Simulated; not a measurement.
**Molecular dynamics of Si2NH9S (part 1 of 5)**

- system: Si2NH9S
- method: RKS PBE/def2-SVP

It belongs to a series of runs on one base structure; here: dynamics from the highest image of the converged band. Figures and captions count atoms from 1; the log counts them from 0 in places.

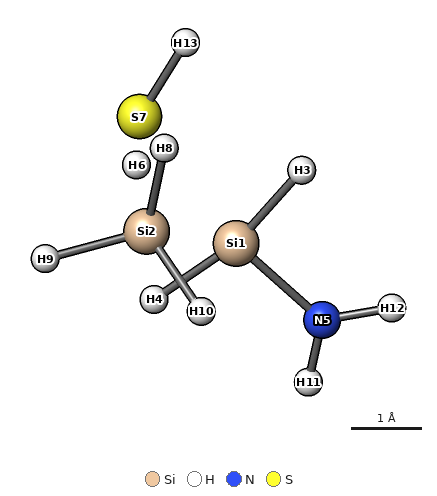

Figure 1. The structure as given in the input (ball-and-stick view, seen at a tilt; atoms are numbered from 1 in the order of the input).

Key numbers:

- outcome: finished
- mean temperature over the second half: 656 K
- trajectory: 200 steps, 100 fs
- ensemble: nve
- temperature in the input: 100.0 K
- time step: 0.5 fs
- potential energy (last step): −28202.3509 eV
- mean-field energy (last step): −28202.3509 eV
- largest force (length of the vector) (last step): 0.981 eV/Å
- hardware: 2 threads of AMD EPYC (Zen 5), 16 GiB of memory available, shared host
- wall time: 2.5 min (CPU time 4.8 min)
- peak memory: 0.18 GiB

Notes:

So short a trajectory is not equilibrated.

The input:
```yaml
crystal:
  periodic: [false, false, false]
  atoms:
    - { symbol: Si, position_ang: [-0.227128, 0.503618, -0.49532] }
    - { symbol: Si, position_ang: [0.20837, -1.518149, 1.045943] }
    - { symbol: H, position_ang: [1.244382, 0.433813, -0.859872] }
    - { symbol: H, position_ang: [-1.577848, 0.626816, 0.187123] }
    - { symbol: "N", position_ang: [-0.816887, 0.58669, -2.120924] }
    - { symbol: H, position_ang: [0.342774, 0.332547, 1.3339] }
    - { symbol: S, position_ang: [0.372185, 2.009753, 1.358565] }
    - { symbol: H, position_ang: [1.634628, -1.855671, 1.408888] }
    - { symbol: H, position_ang: [-0.695891, -1.78388, 2.224234] }
    - { symbol: H, position_ang: [-0.19598, -2.499786, -0.035586] }
    - { symbol: H, position_ang: [-1.810318, 0.650673, -2.355736] }
    - { symbol: H, position_ang: [-0.210039, 0.567385, -2.943859] }
    - { symbol: H, position_ang: [1.731755, 1.946092, 1.25254] }
basis:
  gaussian: { orbitals: def2-SVP }
hamiltonian:
  xc: pbe
md:
  timestep: 0.5
  n_steps: 200
  ensemble: nve
  temperature: 100.0
  initial_velocities: maxwell_boltzmann
  seed: 11502
```

Launch command:
```bash
dft run input.yaml --threads 2 --pin off --max-ram 3072MiB --backend cpu --events-out ev --progress --plain --runs-dir out
```

Log:
```
Engine: dft, x86_64-unknown-linux-gnu
Functional definition: PBE
  parameter kappa = 0.804
  parameter beta = 0.06672455060314922
  exchange = pbe_x(kappa = kappa, mu = beta*pi^2/3)
  correlation = pbe_c(beta = beta)
1291 factors; their error is unknown
mean field evaluation 1: about -28193.3727 eV, gradient 6.0e1 eV
mean field evaluation 2: about -28148.4119 eV, gradient 1.2e2 eV
mean field evaluation 4: about -28200.8500 eV, gradient 1.1e1 eV
mean field evaluation 8: about -28201.2945 eV, gradient 3.3e-1 eV
mean field evaluation 16: about -28201.2022 eV, gradient 2.0e-3 eV
mean field -28201.20224617 eV, -1036.3750670851 hartree, gradient 1.8e-5 eV, S^2 0.000000; 0 other end points of the search recorded, 0 dependent functions left out
the calculation of the forces begins
reference -28201.20228746 eV, -1036.3750686026 hartree; 30, 30 occupied and 83, 83 virtual orbitals, 1291 factors
md step     0: t =     0.00 fs  T =   100.0 K  F+E_penalty+E_count = -28201.20224617 eV  E_kin = 0.142186 eV  conserved = -28201.06006017 eV  (29 SCF iters)
these checks for a lower state are left out or cut short: starts, cluster_reference, orbital_swaps, neighbouring_geometries, increment
1291 factors; their error is unknown
mean field -28201.19983211 eV, -1036.3749783703 hartree, gradient 2.7e-5 eV, S^2 0.000000; 0 other end points of the search recorded, 0 dependent functions left out
the calculation of the forces begins
reference -28201.19987346 eV, -1036.3749798897 hartree; 30, 30 occupied and 83, 83 virtual orbitals, 1291 factors
md step     1: t =     0.50 fs  T =    98.3 K  F+E_penalty+E_count = -28201.19983211 eV  E_kin = 0.139815 eV  conserved = -28201.06001702 eV  (30 SCF iters)
[... from here on the SCF iterations and repeated set-up lines of each step are left out, up to the last step ...]
md step     2: t =     1.00 fs  T =    93.9 K  F+E_penalty+E_count = -28201.19338496 eV  E_kin = 0.133468 eV  conserved = -28201.05991714 eV  (30 SCF iters)
md step     3: t =     1.50 fs  T =    87.7 K  F+E_penalty+E_count = -28201.18445796 eV  E_kin = 0.124666 eV  conserved = -28201.05979226 eV  (30 SCF iters)
md step     4: t =     2.00 fs  T =    81.1 K  F+E_penalty+E_count = -28201.17500142 eV  E_kin = 0.115322 eV  conserved = -28201.05967943 eV  (30 SCF iters)
md step     5: t =     2.50 fs  T =    75.4 K  F+E_penalty+E_count = -28201.16678787 eV  E_kin = 0.107181 eV  conserved = -28201.05960648 eV  (30 SCF iters)
md step     6: t =     3.00 fs  T =    71.3 K  F+E_penalty+E_count = -28201.16095804 eV  E_kin = 0.101368 eV  conserved = -28201.05958977 eV  (30 SCF iters)
md step     7: t =     3.50 fs  T =    69.0 K  F+E_penalty+E_count = -28201.15777552 eV  E_kin = 0.098148 eV  conserved = -28201.05962734 eV  (30 SCF iters)
md step     8: t =     4.00 fs  T =    68.2 K  F+E_penalty+E_count = -28201.15665652 eV  E_kin = 0.096956 eV  conserved = -28201.05970086 eV  (30 SCF iters)
md step     9: t =     4.50 fs  T =    68.0 K  F+E_penalty+E_count = -28201.15646287 eV  E_kin = 0.096683 eV  conserved = -28201.05977992 eV  (30 SCF iters)
md step    10: t =     5.00 fs  T =    67.6 K  F+E_penalty+E_count = -28201.15598313 eV  E_kin = 0.096151 eV  conserved = -28201.05983164 eV  (29 SCF iters)
md step    11: t =     5.50 fs  T =    66.5 K  F+E_penalty+E_count = -28201.15444020 eV  E_kin = 0.094605 eV  conserved = -28201.05983542 eV  (30 SCF iters)
md step    12: t =     6.00 fs  T =    64.7 K  F+E_penalty+E_count = -28201.15180246 eV  E_kin = 0.092009 eV  conserved = -28201.05979343 eV  (30 SCF iters)
md step    13: t =     6.50 fs  T =    62.6 K  F+E_penalty+E_count = -28201.14872442 eV  E_kin = 0.088989 eV  conserved = -28201.05973550 eV  (30 SCF iters)
md step    14: t =     7.00 fs  T =    60.8 K  F+E_penalty+E_count = -28201.14609478 eV  E_kin = 0.086394 eV  conserved = -28201.05970042 eV  (30 SCF iters)
md step    15: t =     7.50 fs  T =    59.6 K  F+E_penalty+E_count = -28201.14443877 eV  E_kin = 0.084724 eV  conserved = -28201.05971525 eV  (30 SCF iters)
md step    16: t =     8.00 fs  T =    58.9 K  F+E_penalty+E_count = -28201.14352720 eV  E_kin = 0.083755 eV  conserved = -28201.05977240 eV  (30 SCF iters)
md step    17: t =     8.50 fs  T =    58.1 K  F+E_penalty+E_count = -28201.14246965 eV  E_kin = 0.082630 eV  conserved = -28201.05983940 eV  (30 SCF iters)
md step    18: t =     9.00 fs  T =    56.5 K  F+E_penalty+E_count = -28201.14021871 eV  E_kin = 0.080343 eV  conserved = -28201.05987608 eV  (30 SCF iters)
md step    19: t =     9.50 fs  T =    53.7 K  F+E_penalty+E_count = -28201.13618731 eV  E_kin = 0.076329 eV  conserved = -28201.05985809 eV  (30 SCF iters)
md step    20: t =    10.00 fs  T =    49.8 K  F+E_penalty+E_count = -28201.13063079 eV  E_kin = 0.070844 eV  conserved = -28201.05978703 eV  (31 SCF iters)
md step    21: t =    10.50 fs  T =    45.7 K  F+E_penalty+E_count = -28201.12463233 eV  E_kin = 0.064946 eV  conserved = -28201.05968620 eV  (31 SCF iters)
md step    22: t =    11.00 fs  T =    42.3 K  F+E_penalty+E_count = -28201.11974812 eV  E_kin = 0.060159 eV  conserved = -28201.05958944 eV  (31 SCF iters)
md step    23: t =    11.50 fs  T =    40.8 K  F+E_penalty+E_count = -28201.11748753 eV  E_kin = 0.057960 eV  conserved = -28201.05952723 eV  (23 SCF iters)
md step    24: t =    12.00 fs  T =    41.7 K  F+E_penalty+E_count = -28201.11882497 eV  E_kin = 0.059305 eV  conserved = -28201.05951954 eV  (23 SCF iters)
md step    25: t =    12.50 fs  T =    45.2 K  F+E_penalty+E_count = -28201.12387812 eV  E_kin = 0.064307 eV  conserved = -28201.05957121 eV  (23 SCF iters)
md step    26: t =    13.00 fs  T =    50.8 K  F+E_penalty+E_count = -28201.13183097 eV  E_kin = 0.072160 eV  conserved = -28201.05967052 eV  (31 SCF iters)
md step    27: t =    13.50 fs  T =    57.2 K  F+E_penalty+E_count = -28201.14112308 eV  E_kin = 0.081332 eV  conserved = -28201.05979144 eV  (31 SCF iters)
md step    28: t =    14.00 fs  T =    63.3 K  F+E_penalty+E_count = -28201.14986949 eV  E_kin = 0.089971 eV  conserved = -28201.05989832 eV  (31 SCF iters)
md step    29: t =    14.50 fs  T =    67.8 K  F+E_penalty+E_count = -28201.15641644 eV  E_kin = 0.096457 eV  conserved = -28201.05995897 eV  (31 SCF iters)
md step    30: t =    15.00 fs  T =    70.3 K  F+E_penalty+E_count = -28201.15985164 eV  E_kin = 0.099897 eV  conserved = -28201.05995441 eV  (31 SCF iters)
md step    31: t =    15.50 fs  T =    70.6 K  F+E_penalty+E_count = -28201.16027298 eV  E_kin = 0.100380 eV  conserved = -28201.05989335 eV  (31 SCF iters)
md step    32: t =    16.00 fs  T =    69.5 K  F+E_penalty+E_count = -28201.15864693 eV  E_kin = 0.098838 eV  conserved = -28201.05980874 eV  (31 SCF iters)
md step    33: t =    16.50 fs  T =    67.9 K  F+E_penalty+E_count = -28201.15629172 eV  E_kin = 0.096548 eV  conserved = -28201.05974330 eV  (31 SCF iters)
md step    34: t =    17.00 fs  T =    66.5 K  F+E_penalty+E_count = -28201.15422894 eV  E_kin = 0.094504 eV  conserved = -28201.05972492 eV  (31 SCF iters)
md step    35: t =    17.50 fs  T =    65.4 K  F+E_penalty+E_count = -28201.15276262 eV  E_kin = 0.093013 eV  conserved = -28201.05975005 eV  (31 SCF iters)
md step    36: t =    18.00 fs  T =    64.5 K  F+E_penalty+E_count = -28201.15151593 eV  E_kin = 0.091725 eV  conserved = -28201.05979102 eV  (30 SCF iters)
md step    37: t =    18.50 fs  T =    63.3 K  F+E_penalty+E_count = -28201.14985004 eV  E_kin = 0.090034 eV  conserved = -28201.05981586 eV  (30 SCF iters)
md step    38: t =    19.00 fs  T =    61.6 K  F+E_penalty+E_count = -28201.14737030 eV  E_kin = 0.087566 eV  conserved = -28201.05980435 eV  (31 SCF iters)
md step    39: t =    19.50 fs  T =    59.4 K  F+E_penalty+E_count = -28201.14423311 eV  E_kin = 0.084474 eV  conserved = -28201.05975920 eV  (31 SCF iters)
md step    40: t =    20.00 fs  T =    57.3 K  F+E_penalty+E_count = -28201.14111795 eV  E_kin = 0.081418 eV  conserved = -28201.05969960 eV  (31 SCF iters)
md step    41: t =    20.50 fs  T =    55.8 K  F+E_penalty+E_count = -28201.13893770 eV  E_kin = 0.079287 eV  conserved = -28201.05965090 eV  (30 SCF iters)
md step    42: t =    21.00 fs  T =    55.4 K  F+E_penalty+E_count = -28201.13844705 eV  E_kin = 0.078813 eV  conserved = -28201.05963379 eV  (30 SCF iters)
md step    43: t =    21.50 fs  T =    56.4 K  F+E_penalty+E_count = -28201.13991042 eV  E_kin = 0.080252 eV  conserved = -28201.05965869 eV  (30 SCF iters)
md step    44: t =    22.00 fs  T =    58.5 K  F+E_penalty+E_count = -28201.14293190 eV  E_kin = 0.083209 eV  conserved = -28201.05972280 eV  (30 SCF iters)
md step    45: t =    22.50 fs  T =    61.0 K  F+E_penalty+E_count = -28201.14649698 eV  E_kin = 0.086685 eV  conserved = -28201.05981197 eV  (30 SCF iters)
md step    46: t =    23.00 fs  T =    62.8 K  F+E_penalty+E_count = -28201.14921709 eV  E_kin = 0.089318 eV  conserved = -28201.05989898 eV  (30 SCF iters)
md step    47: t =    23.50 fs  T =    63.2 K  F+E_penalty+E_count = -28201.14974652 eV  E_kin = 0.089794 eV  conserved = -28201.05995282 eV  (31 SCF iters)
md step    48: t =    24.00 fs  T =    61.4 K  F+E_penalty+E_count = -28201.14726221 eV  E_kin = 0.087313 eV  conserved = -28201.05994916 eV  (31 SCF iters)
md step    49: t =    24.50 fs  T =    57.6 K  F+E_penalty+E_count = -28201.14184958 eV  E_kin = 0.081969 eV  conserved = -28201.05988019 eV  (31 SCF iters)
md step    50: t =    25.00 fs  T =    52.6 K  F+E_penalty+E_count = -28201.13461551 eV  E_kin = 0.074852 eV  conserved = -28201.05976316 eV  (31 SCF iters)
md step    51: t =    25.50 fs  T =    47.7 K  F+E_penalty+E_count = -28201.12740481 eV  E_kin = 0.067766 eV  conserved = -28201.05963864 eV  (31 SCF iters)
md step    52: t =    26.00 fs  T =    44.0 K  F+E_penalty+E_count = -28201.12216938 eV  E_kin = 0.062616 eV  conserved = -28201.05955364 eV  (31 SCF iters)
md step    53: t =    26.50 fs  T =    42.7 K  F+E_penalty+E_count = -28201.12025175 eV  E_kin = 0.060715 eV  conserved = -28201.05953690 eV  (30 SCF iters)
md step    54: t =    27.00 fs  T =    43.9 K  F+E_penalty+E_count = -28201.12193987 eV  E_kin = 0.062354 eV  conserved = -28201.05958564 eV  (31 SCF iters)
md step    55: t =    27.50 fs  T =    47.0 K  F+E_penalty+E_count = -28201.12650630 eV  E_kin = 0.066837 eV  conserved = -28201.05966928 eV  (31 SCF iters)
md step    56: t =    28.00 fs  T =    51.3 K  F+E_penalty+E_count = -28201.13267054 eV  E_kin = 0.072922 eV  conserved = -28201.05974864 eV  (31 SCF iters)
md step    57: t =    28.50 fs  T =    55.8 K  F+E_penalty+E_count = -28201.13920074 eV  E_kin = 0.079404 eV  conserved = -28201.05979650 eV  (31 SCF iters)
md step    58: t =    29.00 fs  T =    60.2 K  F+E_penalty+E_count = -28201.14535214 eV  E_kin = 0.085548 eV  conserved = -28201.05980435 eV  (31 SCF iters)
md step    59: t =    29.50 fs  T =    64.2 K  F+E_penalty+E_count = -28201.15100226 eV  E_kin = 0.091219 eV  conserved = -28201.05978290 eV  (30 SCF iters)
md step    60: t =    30.00 fs  T =    68.0 K  F+E_penalty+E_count = -28201.15649977 eV  E_kin = 0.096749 eV  conserved = -28201.05975104 eV  (31 SCF iters)
md step    61: t =    30.50 fs  T =    72.2 K  F+E_penalty+E_count = -28201.16236440 eV  E_kin = 0.102636 eV  conserved = -28201.05972862 eV  (31 SCF iters)
md step    62: t =    31.00 fs  T =    76.8 K  F+E_penalty+E_count = -28201.16897451 eV  E_kin = 0.109246 eV  conserved = -28201.05972869 eV  (31 SCF iters)
md step    63: t =    31.50 fs  T =    82.0 K  F+E_penalty+E_count = -28201.17635588 eV  E_kin = 0.116602 eV  conserved = -28201.05975421 eV  (31 SCF iters)
md step    64: t =    32.00 fs  T =    87.4 K  F+E_penalty+E_count = -28201.18413221 eV  E_kin = 0.124336 eV  conserved = -28201.05979656 eV  (31 SCF iters)
md step    65: t =    32.50 fs  T =    92.7 K  F+E_penalty+E_count = -28201.19165735 eV  E_kin = 0.131819 eV  conserved = -28201.05983836 eV  (30 SCF iters)
md step    66: t =    33.00 fs  T =    97.4 K  F+E_penalty+E_count = -28201.19829665 eV  E_kin = 0.138439 eV  conserved = -28201.05985799 eV  (31 SCF iters)
md step    67: t =    33.50 fs  T =   101.2 K  F+E_penalty+E_count = -28201.20377274 eV  E_kin = 0.143936 eV  conserved = -28201.05983678 eV  (30 SCF iters)
md step    68: t =    34.00 fs  T =   104.6 K  F+E_penalty+E_count = -28201.20844024 eV  E_kin = 0.148667 eV  conserved = -28201.05977292 eV  (31 SCF iters)
md step    69: t =    34.50 fs  T =   108.0 K  F+E_penalty+E_count = -28201.21331476 eV  E_kin = 0.153630 eV  conserved = -28201.05968494 eV  (31 SCF iters)
md step    70: t =    35.00 fs  T =   112.6 K  F+E_penalty+E_count = -28201.21976958 eV  E_kin = 0.160159 eV  conserved = -28201.05961015 eV  (31 SCF iters)
md step    71: t =    35.50 fs  T =   119.1 K  F+E_penalty+E_count = -28201.22895818 eV  E_kin = 0.169371 eV  conserved = -28201.05958730 eV  (30 SCF iters)
md step    72: t =    36.00 fs  T =   127.7 K  F+E_penalty+E_count = -28201.24122209 eV  E_kin = 0.181587 eV  conserved = -28201.05963553 eV  (30 SCF iters)
md step    73: t =    36.50 fs  T =   137.9 K  F+E_penalty+E_count = -28201.25580345 eV  E_kin = 0.196062 eV  conserved = -28201.05974185 eV  (29 SCF iters)
md step    74: t =    37.00 fs  T =   148.5 K  F+E_penalty+E_count = -28201.27104222 eV  E_kin = 0.211174 eV  conserved = -28201.05986784 eV  (31 SCF iters)
md step    75: t =    37.50 fs  T =   158.2 K  F+E_penalty+E_count = -28201.28496514 eV  E_kin = 0.224996 eV  conserved = -28201.05996866 eV  (31 SCF iters)
md step    76: t =    38.00 fs  T =   166.0 K  F+E_penalty+E_count = -28201.29597893 eV  E_kin = 0.235966 eV  conserved = -28201.06001325 eV  (31 SCF iters)
md step    77: t =    38.50 fs  T =   171.2 K  F+E_penalty+E_count = -28201.30336761 eV  E_kin = 0.243375 eV  conserved = -28201.05999304 eV  (31 SCF iters)
md step    78: t =    39.00 fs  T =   174.1 K  F+E_penalty+E_count = -28201.30743945 eV  E_kin = 0.247520 eV  conserved = -28201.05991918 eV  (31 SCF iters)
md step    79: t =    39.50 fs  T =   175.5 K  F+E_penalty+E_count = -28201.30934194 eV  E_kin = 0.249523 eV  conserved = -28201.05981873 eV  (31 SCF iters)
md step    80: t =    40.00 fs  T =   176.5 K  F+E_penalty+E_count = -28201.31065169 eV  E_kin = 0.250930 eV  conserved = -28201.05972149 eV  (30 SCF iters)
md step    81: t =    40.50 fs  T =   178.1 K  F+E_penalty+E_count = -28201.31290480 eV  E_kin = 0.253252 eV  conserved = -28201.05965250 eV  (29 SCF iters)
md step    82: t =    41.00 fs  T =   181.2 K  F+E_penalty+E_count = -28201.31719940 eV  E_kin = 0.257574 eV  conserved = -28201.05962570 eV  (29 SCF iters)
md step    83: t =    41.50 fs  T =   185.9 K  F+E_penalty+E_count = -28201.32397177 eV  E_kin = 0.264330 eV  conserved = -28201.05964176 eV  (29 SCF iters)
md step    84: t =    42.00 fs  T =   192.2 K  F+E_penalty+E_count = -28201.33299395 eV  E_kin = 0.273308 eV  conserved = -28201.05968641 eV  (29 SCF iters)
md step    85: t =    42.50 fs  T =   199.6 K  F+E_penalty+E_count = -28201.34359372 eV  E_kin = 0.283857 eV  conserved = -28201.05973717 eV  (29 SCF iters)
md step    86: t =    43.00 fs  T =   207.6 K  F+E_penalty+E_count = -28201.35501397 eV  E_kin = 0.295244 eV  conserved = -28201.05977017 eV  (29 SCF iters)
md step    87: t =    43.50 fs  T =   215.9 K  F+E_penalty+E_count = -28201.36677751 eV  E_kin = 0.307005 eV  conserved = -28201.05977205 eV  (30 SCF iters)
md step    88: t =    44.00 fs  T =   224.5 K  F+E_penalty+E_count = -28201.37888454 eV  E_kin = 0.319137 eV  conserved = -28201.05974718 eV  (29 SCF iters)
md step    89: t =    44.50 fs  T =   233.5 K  F+E_penalty+E_count = -28201.39173437 eV  E_kin = 0.332017 eV  conserved = -28201.05971786 eV  (29 SCF iters)
md step    90: t =    45.00 fs  T =   243.4 K  F+E_penalty+E_count = -28201.40579679 eV  E_kin = 0.346088 eV  conserved = -28201.05970875 eV  (29 SCF iters)
md step    91: t =    45.50 fs  T =   254.2 K  F+E_penalty+E_count = -28201.42123181 eV  E_kin = 0.361500 eV  conserved = -28201.05973192 eV  (29 SCF iters)
md step    92: t =    46.00 fs  T =   265.8 K  F+E_penalty+E_count = -28201.43769275 eV  E_kin = 0.377911 eV  conserved = -28201.05978143 eV  (30 SCF iters)
md step    93: t =    46.50 fs  T =   277.5 K  F+E_penalty+E_count = -28201.45442329 eV  E_kin = 0.394588 eV  conserved = -28201.05983496 eV  (30 SCF iters)
md step    94: t =    47.00 fs  T =   288.9 K  F+E_penalty+E_count = -28201.47058462 eV  E_kin = 0.410714 eV  conserved = -28201.05987097 eV  (29 SCF iters)
md step    95: t =    47.50 fs  T =   299.4 K  F+E_penalty+E_count = -28201.48559885 eV  E_kin = 0.425722 eV  conserved = -28201.05987671 eV  (29 SCF iters)
md step    96: t =    48.00 fs  T =   309.1 K  F+E_penalty+E_count = -28201.49934885 eV  E_kin = 0.439494 eV  conserved = -28201.05985488 eV  (28 SCF iters)
md step    97: t =    48.50 fs  T =   318.1 K  F+E_penalty+E_count = -28201.51216313 eV  E_kin = 0.452347 eV  conserved = -28201.05981597 eV  (28 SCF iters)
md step    98: t =    49.00 fs  T =   326.9 K  F+E_penalty+E_count = -28201.52464919 eV  E_kin = 0.464874 eV  conserved = -28201.05977559 eV  (28 SCF iters)
md step    99: t =    49.50 fs  T =   336.0 K  F+E_penalty+E_count = -28201.53745376 eV  E_kin = 0.477707 eV  conserved = -28201.05974722 eV  (28 SCF iters)
md step   100: t =    50.00 fs  T =   345.5 K  F+E_penalty+E_count = -28201.55103940 eV  E_kin = 0.491298 eV  conserved = -28201.05974148 eV  (28 SCF iters)
md step   101: t =    50.50 fs  T =   355.7 K  F+E_penalty+E_count = -28201.56552101 eV  E_kin = 0.505759 eV  conserved = -28201.05976180 eV  (29 SCF iters)
md step   102: t =    51.00 fs  T =   366.3 K  F+E_penalty+E_count = -28201.58060552 eV  E_kin = 0.520801 eV  conserved = -28201.05980448 eV  (29 SCF iters)
md step   103: t =    51.50 fs  T =   376.8 K  F+E_penalty+E_count = -28201.59565361 eV  E_kin = 0.535797 eV  conserved = -28201.05985706 eV  (28 SCF iters)
md step   104: t =    52.00 fs  T =   386.8 K  F+E_penalty+E_count = -28201.60987473 eV  E_kin = 0.549972 eV  conserved = -28201.05990274 eV  (30 SCF iters)
md step   105: t =    52.50 fs  T =   395.7 K  F+E_penalty+E_count = -28201.62260706 eV  E_kin = 0.562684 eV  conserved = -28201.05992291 eV  (29 SCF iters)
md step   106: t =    53.00 fs  T =   403.5 K  F+E_penalty+E_count = -28201.63359581 eV  E_kin = 0.573687 eV  conserved = -28201.05990832 eV  (30 SCF iters)
md step   107: t =    53.50 fs  T =   410.2 K  F+E_penalty+E_count = -28201.64312789 eV  E_kin = 0.583262 eV  conserved = -28201.05986560 eV  (29 SCF iters)
md step   108: t =    54.00 fs  T =   416.4 K  F+E_penalty+E_count = -28201.65192440 eV  E_kin = 0.592108 eV  conserved = -28201.05981603 eV  (30 SCF iters)
```
